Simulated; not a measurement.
# Phonon calculation of GaP

GaP (Fm-3m, 2 atoms in the cell), computed with DFT HSE06, scalar-relativistic, plane waves, PAW (unnamed code).

The run did not end well. It belongs to a series of runs on one base structure; here: zone-centre phonons and field response at this volume.

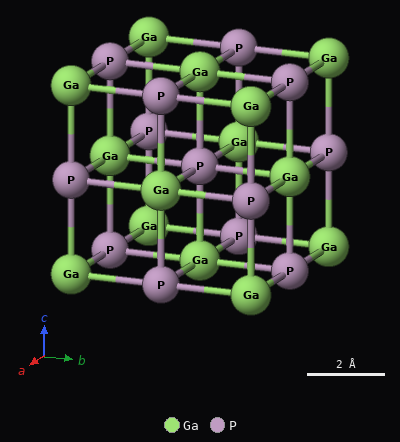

**Figure 1.** The structure (ball-and-stick view of the cell 4 times as large as that of the calculation, set on its symmetry axes, seen slightly off an axis). An atom can appear more than once, as a periodic image.

**Input file**
```yaml
crystal:
  lattice:
    - [0.0, 2.5607, 2.5607]
    - [2.5607, 0.0, 2.5607]
    - [2.5607, 2.5607, 0.0]
  atoms:
    - { symbol: Ga, position: [0.0, 0.0, 0.0] }
    - { symbol: P, position: [0.5, 0.5, 0.5] }
basis:
  ecutwfc: 420
kpoints:
  mp_grid: { grid: [10, 10, 10] }
hamiltonian:
  xc: hse06
scf:
  occupations: { method: fermi_dirac, width: 0.15 }
output:
  eigenvalues: true
phonons:
  method: dfpt
  eigenvectors: true
```

Run as:
```bash
dft run input.yaml --threads 4 --pin off --max-ram 12288MiB --backend cpu --events-out ev --progress --plain --runs-dir out
```

**What the program printed**
```
Engine: dft, x86_64-unknown-linux-gnu
Pseudopotentials: kind: paw
Pseudopotential: Ga, paw, valence charge 13, recommended cutoff 420 eV (normal), Ga.paw
Pseudopotential: P, paw, valence charge 5, recommended cutoff 420 eV (normal), P.paw
Functional definition: HSE06
  parameter a = 0.25
  parameter omega = 0.11/bohr
  exchange = pbe_x - a*pbe_x_sr(omega) + a*exact_x_sr(omega)
  correlation = pbe_c
Crystal: 2 atoms, lattice volume = 33.582 Å³
Basis set: ecut = 420 eV, 645 PW (Γ), exchange–correlation on 50×50×50 points (8 copies of the dense FFT grid, shifted against one another)
Bands: 13, of which v1, the nominal top of the filled ones, is band 9 counted from 1 (8 counted from 0)
Symmetry: 48 space group operations
k-points: 47 of 1000
Non-local potential: Ga, projectors of the file, l = 0: 2, l = 1: 2, l = 2: 3, l = 3: 1
Non-local potential: P, projectors of the file, l = 0: 2, l = 1: 2, l = 2: 2
PAW form: soft (Blöchl's): semilocal exchange-correlation on the pseudo side does not see the compensation charge
PAW frozen core: Ga, regenerated for the run's functional, and the local potential with it (the file was generated under x = pbe(κ = 0.804, μ = 0.2195149727645171), c = pbe(β = 0.06672455060314922))
PAW frozen core: P, regenerated for the run's functional, and the local potential with it (the file was generated under x = pbe(κ = 0.804, μ = 0.2195149727645171), c = pbe(β = 0.06672455060314922))
PAW one-centre angular grid: Ga, 590 points (default); XC on 64 Gauss nodes
PAW one-centre angular grid: P, 110 points (default); XC on 64 Gauss nodes
Initial density: superposition of atomic densities (neutral atoms: chi_scale 0, normalization atom), corrected by the library's trained network
Initial wavefunctions: pseudopotential atomic-orbital guess
Functional: x = pbe(κ = 0.804, μ = 0.2195149727645171), c = pbe(β = 0.06672455060314922), warm-up for x = pbe(κ = 0.804, μ = 0.2195149727645171) + 0.25 (exact − pbe) at short range (hse, ω = 0.20786987370883472 Å⁻¹), c = pbe(β = 0.06672455060314922); HSE06 as pw.x's `hse` composes it (authors' and Libxc's form: `xc: wpbeh`)
SCF iter   1: F=—  HF=-4538.781708 eV  |F-HF|=—  |Δ(HF+E_count)|=         —  Δρ=2.28e-3  dr2=1.98e-3  ethr=1.77e-3  ⟨swp⟩=7.4  Hψ=2659  notcnv=0
preconditioner: auto → Kerker (q_TF=auto, 2.459 Å⁻¹)  [metal: Δε(μ)=0.017 eV  Ē_g=15.690 eV  σ=0.150 eV  W_gap=0.03  n_scr=14 (ndim 8)  ℏωp=27.2 eV  f_vac=0.000  D(μ)=0.79/eV (n_scr^D=0)]
SCF iter   2: F=—  HF=-4538.781592 eV  |F-HF|=—  |Δ(HF+E_count)|=   1.17e-4  Δρ=1.29e-3  dr2=6.14e-4  ethr=1.10e-5  ⟨swp⟩=3.5  Hψ=1281  notcnv=0  defer=6
iter 3 solved again at ethr=1.24e-7 eV; its pass at ethr=3.41e-6 eV (dr2=2.23e-5 eV) is discarded
SCF iter   3: F=—  HF=-4538.781542 eV  |F-HF|=—  |Δ(HF+E_count)|=   4.96e-5  Δρ=3.31e-4  dr2=2.52e-5  ethr=1.24e-7  ⟨swp⟩=3.9  Hψ=2604  notcnv=0
SCF iter   4: F=—  HF=-4538.781525 eV  |F-HF|=—  |Δ(HF+E_count)|=   1.68e-5  Δρ=1.62e-4  dr2=1.01e-5  ethr=1.24e-7  ⟨swp⟩=4.0  Hψ=1650  notcnv=0
SCF iter   5: F=—  HF=-4538.781528 eV  |F-HF|=—  |Δ(HF+E_count)|=   2.87e-6  Δρ=4.15e-5  dr2=7.90e-7  ethr=5.61e-8  ⟨swp⟩=2.6  Hψ=1093  notcnv=0  defer=1
SCF iter   6: F=—  HF=-4538.781528 eV  |F-HF|=—  |Δ(HF+E_count)|=   4.78e-7  Δρ=1.15e-5  dr2=2.48e-8  ethr=4.39e-9  ⟨swp⟩=4.0  Hψ=1568  notcnv=0
SCF iter   7: F=—  HF=-4538.781528 eV  |F-HF|=—  |Δ(HF+E_count)|=   2.16e-8  Δρ=2.61e-6  dr2=2.36e-9  ethr=1.38e-10  ⟨swp⟩=4.0  Hψ=1641  notcnv=0
SCF iter   8: F=—  HF=-4538.781528 eV  |F-HF|=—  |Δ(HF+E_count)|=   1.50e-9  Δρ=5.43e-7  dr2=4.60e-11  ethr=1.31e-11  ⟨swp⟩=3.0  Hψ=1260  notcnv=0
SCF iter   9: F=—  HF=-4538.781528 eV  |F-HF|=—  |Δ(HF+E_count)|=  1.44e-10  Δρ=2.92e-7  dr2=1.52e-11  ethr=1.00e-12  ⟨swp⟩=4.0  Hψ=1581  notcnv=0
SCF iter  10: F=-4538.781528 eV  HF=-4538.781528 eV  |F-HF|=1.82e-12  |Δ(HF+E_count)|=    0.00e0  Δρ=2.07e-8  dr2=1.50e-13  ethr=1.00e-12  ⟨swp⟩=2.0  Hψ=1053  notcnv=0
SCF 1, on 13 bands, converged in 10 iterations: F = -4538.781528 eV; the run's SCF on all bands comes behind
  greatest PAW one-centre occupation: 0.994 electrons in one spin orbital (limit 2), on the Ga atom at site 0 (counted from 0), in its partial waves of l = 2
Initial density: handed on by an earlier stage of this run
Initial wavefunctions: those handed on with the density
Functional: x = pbe(κ = 0.804, μ = 0.2195149727645171) + 0.25 (exact − pbe) at short range (hse, ω = 0.20786987370883472 Å⁻¹), c = pbe(β = 0.06672455060314922); HSE06 as pw.x's `hse` composes it (authors' and Libxc's form: `xc: wpbeh`)
Exchange kernel: α = 0.2500, screened, ω = 0.2079 Å⁻¹, Wigner–Seitz truncation, v(0) = 1046.9322 eV·Å³, q-mesh 10×10×10, nearest image of the exchange supercell L = 36.21 Å, pair-density grid 15×15×15, without the augmentation charges, whose exchange is taken in its separable form by FFT convolution over the k-point mesh (sized by the pseudopotential files, 20×20×20 at the most), smooth part of the exact exchange by density-matrix convolution
Frozen-core exchange: fock
iter 1 solved again at ethr=8.05e-5 eV; its pass at ethr=1.00e-1 eV (dr2=1.45e-2 eV) is discarded
SCF iter   1: F=—  HF=-4539.628564 eV  |F-HF|=—  |Δ(HF+E_count)|=         —  Δρ=1.45e-2  dr2=2.69e-2  ethr=8.05e-5  ⟨swp⟩=4.3  Hψ=3363  notcnv=0
eigensolver tolerance schedule calibrated: the retry pair's looser diagonalisation under-reported the residual by θ = 0.41 (0.13/decade); ethr = c·dr2/N_el runs at the constant in force after the calibration composes with the one it found (an armed cap, an earlier calibration), c = 5.7e-2
preconditioner: auto → Kerker (q_TF=auto, 2.459 Å⁻¹)  [metal: Δε(μ)=0.095 eV  Ē_g=18.440 eV  σ=0.150 eV  W_gap=0.16  n_scr=14 (ndim 8)  ℏωp=27.2 eV  f_vac=0.000  D(μ)=0.68/eV (n_scr^D=0)]
SCF iter   2: F=—  HF=-4539.615775 eV  |F-HF|=—  |Δ(HF+E_count)|=   1.28e-2  Δρ=4.83e-3  dr2=5.59e-3  ethr=7.81e-5  ⟨swp⟩=4.0  Hψ=1534  notcnv=0
SCF iter   3: F=—  HF=-4539.614888 eV  |F-HF|=—  |Δ(HF+E_count)|=   8.87e-4  Δρ=2.92e-3  dr2=2.18e-3  ethr=1.00e-5  ⟨swp⟩=2.0  Hψ=1052  notcnv=0
SCF iter   4: F=—  HF=-4539.622026 eV  |F-HF|=—  |Δ(HF+E_count)|=   7.14e-3  Δρ=1.90e-3  dr2=6.49e-4  ethr=3.77e-6  ⟨swp⟩=4.0  Hψ=1782  notcnv=0
SCF iter   5: F=—  HF=-4539.621742 eV  |F-HF|=—  |Δ(HF+E_count)|=   2.85e-4  Δρ=2.58e-4  dr2=5.41e-5  ethr=1.89e-6  ⟨swp⟩=3.0  Hψ=1291  notcnv=0
SCF iter   6: F=—  HF=-4539.621825 eV  |F-HF|=—  |Δ(HF+E_count)|=   8.34e-5  Δρ=1.98e-4  dr2=1.56e-5  ethr=1.10e-7  ⟨swp⟩=3.2  Hψ=1456  notcnv=0
SCF iter   7: F=-4539.621821 eV  HF=-4539.621821 eV  |F-HF|=2.96e-8  |Δ(HF+E_count)|=   4.14e-6  Δρ=1.94e-5  dr2=2.52e-7  ethr=4.14e-8  ⟨swp⟩=3.0  Hψ=1207  notcnv=0
SCF 2, on 13 bands, stopped early in 7 iterations: F = -4539.621821 eV; the run's SCF on all bands comes behind
  greatest PAW one-centre occupation: 0.995 electrons in one spin orbital (limit 2), on the Ga atom at site 0 (counted from 0), in its partial waves of l = 2
hybrid outer 1: dexx = +8.195e-3 eV, tail = 2.45e-5 eV
Exchange kernel: α = 0.2500, screened, ω = 0.2079 Å⁻¹, Wigner–Seitz truncation, v(0) = 1046.9322 eV·Å³, q-mesh 10×10×10, nearest image of the exchange supercell L = 36.21 Å, pair-density grid 15×15×15, without the augmentation charges, whose exchange is taken in its separable form by FFT convolution over the k-point mesh (sized by the pseudopotential files, 20×20×20 at the most), smooth part of the exact exchange by density-matrix convolution
Frozen-core exchange: fock
SCF iter   1: F=—  HF=-4539.621556 eV  |F-HF|=—  |Δ(HF+E_count)|=         —  Δρ=5.10e-5  dr2=1.35e-6  ethr=6.81e-7  ⟨swp⟩=6.0  Hψ=1666  notcnv=0
preconditioner: auto → Kerker (q_TF=auto, 2.459 Å⁻¹)  [metal: Δε(μ)=0.094 eV  Ē_g=18.279 eV  σ=0.150 eV  W_gap=0.16  n_scr=14 (ndim 8)  ℏωp=27.2 eV  f_vac=0.000  D(μ)=0.68/eV (n_scr^D=0)]
iter 2 solved again at ethr=6.27e-10 eV; its pass at ethr=6.85e-9 eV (dr2=1.13e-7 eV) is discarded
SCF iter   2: F=—  HF=-4539.621555 eV  |F-HF|=—  |Δ(HF+E_count)|=   2.56e-7  Δρ=1.87e-5  dr2=1.91e-7  ethr=6.27e-10  ⟨swp⟩=2.3  Hψ=2427  notcnv=0
SCF iter   3: F=—  HF=-4539.621556 eV  |F-HF|=—  |Δ(HF+E_count)|=   5.44e-7  Δρ=1.16e-5  dr2=3.19e-8  ethr=6.22e-10  ⟨swp⟩=3.5  Hψ=1527  notcnv=0
SCF iter   4: F=—  HF=-4539.621556 eV  |F-HF|=—  |Δ(HF+E_count)|=   1.12e-8  Δρ=1.08e-6  dr2=1.47e-9  ethr=1.51e-10  ⟨swp⟩=3.0  Hψ=1380  notcnv=0
SCF iter   5: F=—  HF=-4539.621556 eV  |F-HF|=—  |Δ(HF+E_count)|=   1.00e-8  Δρ=1.29e-6  dr2=4.84e-10  ethr=1.30e-12  ⟨swp⟩=4.1  Hψ=1904  notcnv=0
SCF iter   6: F=-4539.621556 eV  HF=-4539.621556 eV  |F-HF|=1.09e-11  |Δ(HF+E_count)|=  1.75e-10  Δρ=1.72e-7  dr2=3.97e-11  ethr=1.30e-12  ⟨swp⟩=3.0  Hψ=1366  notcnv=0
SCF 3, on 13 bands, stopped early in 6 iterations: F = -4539.621556 eV; the run's SCF on all bands comes behind
hybrid outer 2: dexx = +5.768e-7 eV, tail = 1.23e-8 eV, Δε = 2.95e-3 eV (about 7.43e-5 eV left of the loop's levels)
Exchange kernel: α = 0.2500, screened, ω = 0.2079 Å⁻¹, Wigner–Seitz truncation, v(0) = 1046.9322 eV·Å³, q-mesh 10×10×10, nearest image of the exchange supercell L = 36.21 Å, pair-density grid 15×15×15, without the augmentation charges, whose exchange is taken in its separable form by FFT convolution over the k-point mesh (sized by the pseudopotential files, 20×20×20 at the most), smooth part of the exact exchange by density-matrix convolution
Frozen-core exchange: fock
SCF iter   1: F=—  HF=-4539.621556 eV  |F-HF|=—  |Δ(HF+E_count)|=         —  Δρ=2.57e-6  dr2=1.12e-9  ethr=3.43e-10  ⟨swp⟩=6.9  Hψ=1832  notcnv=0
preconditioner: auto → Kerker (q_TF=auto, 2.459 Å⁻¹)  [metal: Δε(μ)=0.094 eV  Ē_g=18.278 eV  σ=0.150 eV  W_gap=0.16  n_scr=14 (ndim 8)  ℏωp=27.2 eV  f_vac=0.000  D(μ)=0.68/eV (n_scr^D=0)]
iter 2 solved again at ethr=1.00e-12 eV; its pass at ethr=5.31e-12 eV (dr2=1.37e-11 eV) is discarded
SCF iter   2: F=—  HF=-4539.621556 eV  |F-HF|=—  |Δ(HF+E_count)|=  5.33e-10  Δρ=3.18e-7  dr2=5.67e-11  ethr=1.00e-12  ⟨swp⟩=2.1  Hψ=2647  notcnv=0
SCF iter   3: F=—  HF=-4539.621556 eV  |F-HF|=—  |Δ(HF+E_count)|=  3.16e-10  Δρ=2.43e-7  dr2=2.26e-11  ethr=1.00e-12  ⟨swp⟩=3.0  Hψ=1306  notcnv=0
SCF iter   4: F=-4539.621556 eV  HF=-4539.621556 eV  |F-HF|=0.00e0  |Δ(HF+E_count)|=  1.09e-11  Δρ=3.08e-8  dr2=1.50e-12  ethr=1.00e-12  ⟨swp⟩=2.0  Hψ=1050  notcnv=0
SCF 4, on 13 bands, converged in 4 iterations: F = -4539.621556 eV; the run's SCF on all bands comes behind
hybrid outer 3: dexx = +2.962e-10 eV, tail = 7.81e-12 eV, Δε = 7.34e-5 eV (about 2.58e-6 eV left of the loop's levels)
k-points: 102 of 1000 (irreducible under 8 space group operations, time reversal used)
Exchange kernel: α = 0.2500, screened, ω = 0.2079 Å⁻¹, Wigner–Seitz truncation, v(0) = 1046.9322 eV·Å³, q-mesh 10×10×10, nearest image of the exchange supercell L = 36.21 Å, pair-density grid 15×15×15, without the augmentation charges, whose exchange is taken in its separable form by FFT convolution over the k-point mesh (sized by the pseudopotential files, 20×20×20 at the most), smooth part of the exact exchange by density-matrix convolution
Frozen-core exchange: fock
iter 1 solved again at ethr=1.00e-12 eV; its pass at ethr=1.00e-1 eV (dr2=7.53e-13 eV) is discarded
SCF iter   1: F=—  HF=-4539.621556 eV  |F-HF|=—  |Δ(HF+E_count)|=         —  Δρ=3.82e-8  dr2=7.17e-13  ethr=1.00e-12  ⟨swp⟩=8.4  Hψ=5366  notcnv=0
SCF iter   2: F=-4539.621556 eV  HF=-4539.621556 eV  |F-HF|=9.09e-13  |Δ(HF+E_count)|=  9.09e-13  Δρ=2.13e-8  dr2=2.94e-13  ethr=1.00e-12  ⟨swp⟩=2.0  Hψ=2281  notcnv=0
SCF 5 converged in 2 iterations: F = -4539.621556 eV  dr2 = 2.94e-13
hybrid outer 1: dexx = +2.132e-13 eV, tail = 6.02e-13 eV
the response reads at least the filled bands of the reference SCF and the lowest empty band at each k-point, and that SCF's band table does not vouch for those bands. The notice of the band table in this run's record says why
Step failed. What follows is not a result of the run: it is the report of the last solve that finished, which converged after 2 SCF iterations.
Free energy (F): -4539.621556 eV
Frozen-core exchange: fock
Harris-Foulkes:  -4539.621556 eV  (|F-HF|=9.09e-13)
Internal energy: -4539.570369 eV  (E = F + TS)
E sigma→0 (E₀):  -4539.595962 eV
Entropy (-TS):   -0.051187 eV (-25.594 meV/atom)
Fermi energy:    9.420024 eV
--- Per-component energies (eV) ---
  E_band       = -53.243991
  E_kinetic    = 184.419324
  E_local      = -1969.852337  (includes V_loc(G=0)·N_el)
  E_nonlocal   = 460.173233
  E_hartree    = 926.852936
  E_xc         = -105.492745
  E_vxc        = -95.664460  (∫ρ·V_xc dr)
  E_exx        = -55.880870  (= α·E_x^exact, valence–valence)
  E_paw        = -2530.233993  (= ΣΔE_a)
  E_vpaw       = -374.263794  (= ΣTr[D̂ρ^β])
  E_aug_tail   = -0.000103  (compensation charges beyond the density's cutoff)
  E_ewald      = -1449.592406
  E_core_change = 0.036594  (= ΣΔE_core)
  E_smearing   = -0.051187  (= −TS)
  E_closure    = -0.000001  (closes the sum)
  Σ components = -4539.621556   (vs F -4539.621556, Δ=0.00e0)
--- Band table (eV; the first three rows and the last of 102) ---
  k-point 0: bands = ["-8.1830", "-8.1830", "-8.1470", "-8.1470", "-8.1470", "-5.5742", "9.3606", "9.3606", "9.3606", "11.7503", "17.1382", "17.1382", "17.1382"]
  k-point 1: bands = ["-8.1857", "-8.1857", "-8.1474", "-8.1436", "-8.1436", "-5.4056", "7.9166", "9.3432", "9.3432", "12.7460", "16.7807", "17.1233", "17.1233"]
  k-point 2: bands = ["-8.1943", "-8.1943", "-8.1491", "-8.1333", "-8.1333", "-4.9050", "5.6297", "9.3264", "9.3264", "13.4885", "15.6575", "15.6575", "16.5359"]
  k-point 101: bands = ["-8.3194", "-8.1845", "-8.1490", "-8.1194", "-8.0835", "-1.0012", "3.2117", "3.5544", "4.5804", "11.6854", "15.7117", "16.3325", "19.0871"]
End of that report.
Error: DFPT under a hybrid functional: the response of the exchange operator is served at whole fillings of the lowest bands. Under its smearing this state has partly filled bands, or a band is empty under a filled one. Where the crystal has a gap, it is the smearing's tails that leave its bands partly filled: set `scf.occupations.method: fixed`, or, where the run writes its deformation potentials, narrow the smearing
```

**Outcome**

| quantity | value |
| --- | --- |
| outcome | ended with an error |
| space group (tolerance 0.01 Å) | Fm-3m (225) |
| hardware | 4 threads of Intel Xeon (Sapphire Rapids), 32 GiB of memory available, shared host |
| wall time | 24 s (CPU time 87 s) |
| peak memory | 4 GiB |

**What went wrong**

The run ended with an error: “DFPT under a hybrid functional: the response of the exchange operator is served at whole fillings of the lowest bands. Under its smearing this state has partly filled bands, or a band is empty under a filled one …” Results for this metal are sensitive to the k-point mesh.
